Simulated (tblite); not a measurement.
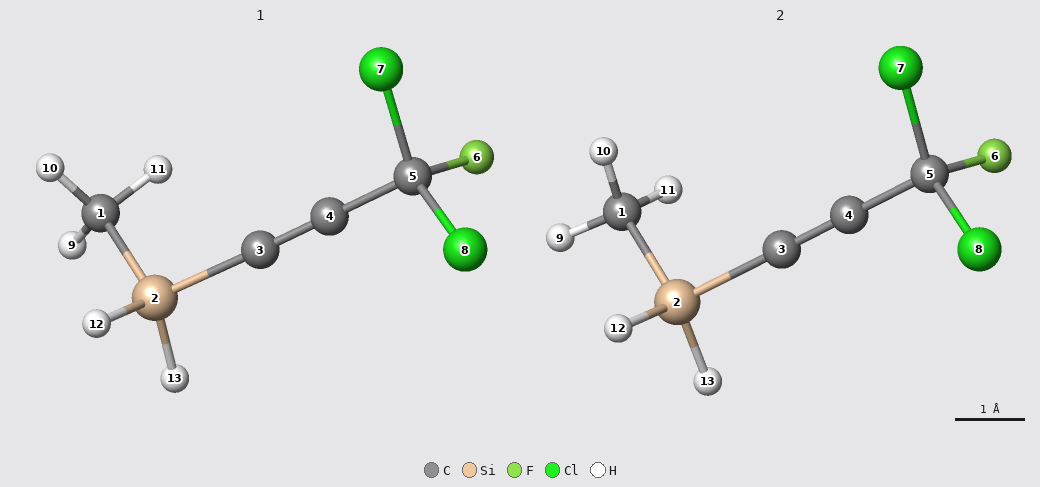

Two geometries of C4H5Cl2FSi, drawn at one scale. One is the start of a relaxation, the other its converged end. A ball-and-stick model, seen at a tilt.

All numbers below come from GFN2-xTB geometry optimisation, gas phase in tblite. 

Which of the two is the end point?

Structure 2 is the relaxed one. The atom that moves furthest after the best rigid fit is H9 (0.64 Å). By element the largest moves are H 0.64 Å, Cl 0.12 Å, Si 0.10 Å, F 0.08 Å, C 0.06 Å. Near-neighbour distances that change, for instance: C5–Cl8 1.753 → 1.796 Å, C5–F6 1.391 → 1.352 Å, C1–Si2 1.862 → 1.895 Å, C1–H11 1.116 → 1.087 Å. Among the angles between lasting bonds that change: Si2–C1–H11 105.1° → 111.3°, C1–Si2–H13 106.3° → 112.1°, Cl7–C5–Cl8 113.5° → 108.9°. Groups turn about C1–Si2 by about 35°. The energy falls by 17.7 kJ/mol in 86 geometry steps. The run took 1.2 s on 1 thread of Arm Neoverse N1 (shared host).
